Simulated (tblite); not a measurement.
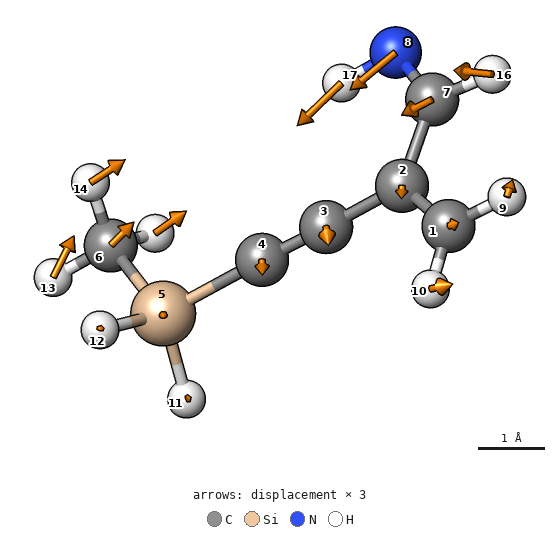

A relaxation of C₆H₉NSi. The starting structure is drawn; orange arrows show the displacements, magnified 3 times. The two geometries are superimposed by the best rigid fit.

Style: ball-and-stick. Shown from a free direction.

Theory: tblite, GFN2-xTB geometry optimisation, gas phase. 

> What did the optimiser do to the structure, and how much energy did it gain?

After 73 geometry steps the energy has fallen by 4.12 kcal/mol. An H atom moves most after the best rigid fit: 0.32 Å. Largest moves by element: H 0.32 Å, N 0.31 Å, C 0.20 Å, Si 0.04 Å. Some distances before and after: C–Si 1.848 → 1.898 Å, C–N 1.296 → 1.257 Å, C–H 1.109 → 1.087 Å, H–Si 1.490 → 1.468 Å. Among the angles between lasting bonds that change: C–C–C 121.6° → 116.3°, H–Si–H 107.1° → 111.2°, C–Si–C 111.7° → 107.6°.

The GFN2-xTB geometry optimisation behind this (17 atoms in its input) needed 1.7 s (wall time) on one thread of Intel Xeon at 2.5 GHz, with a peak memory of 0.18 GiB. The host was shared with other jobs, which can slow a run.
